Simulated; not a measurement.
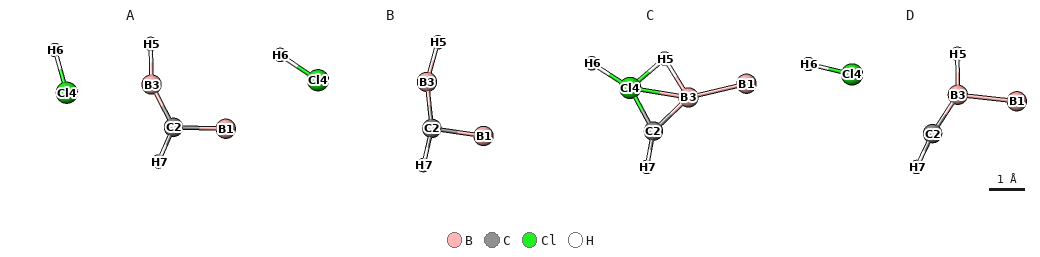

4 geometries from one relaxation of CH3B2Cl, in shuffled order. Style: ball-and-stick. Shown at a tilt.



Computed with RKS PBE-D4/def2-SVP. Set-up: force threshold 0.03 eV/Å; at most 250 steps.

Order the frames from highest to lowest energy.

C, D, B, A. They are steps 0, 7, 13, 30, at +330.1 kcal/mol, +42.4 kcal/mol, +7.29 kcal/mol relative to the last. Over 29 accepted moves (30 points after the start) the energy falls by 330.1 kcal/mol. The largest force component goes from 21 to 0.017 eV/Å. The line search rejected the trial step at point 16 of the run, counted from 0. The atom that moves furthest after the best rigid fit is B1 (1.33 Å). By element the largest moves are B 1.33 Å, Cl 1.27 Å, C 1.17 Å, H 0.93 Å. Near-neighbour distances that change, for instance: C2–Cl4 1.437 → 3.259 Å, B1–C2 3.058 → 1.521 Å, Cl4–H5 1.330 → 2.846 Å, B1–B3 1.740 → 2.513 Å. New bonds form, among them: B1–C2 (3.06 → 1.52 Å). Bonds break, among them: B1–B3 (1.74 → 2.51 Å), B3–Cl4 (1.71 → 2.48 Å), C2–Cl4 (1.44 → 3.26 Å), Cl4–H5 (1.33 → 2.85 Å). Among the angles between lasting bonds that change: C2–B3–H5 103.3° → 154.2°, B3–C2–H7 144.7° → 129.8°.

The run behind this (7 atoms in its input) needed 24 s of wall time on 2 threads of Intel Xeon Platinum 8488C. The command was `dft run in.yaml --threads 2 --pin off --events-out ev --progress --plain --max-ram 4352MiB`. The host was shared, so the time is rough. The program was a development build.
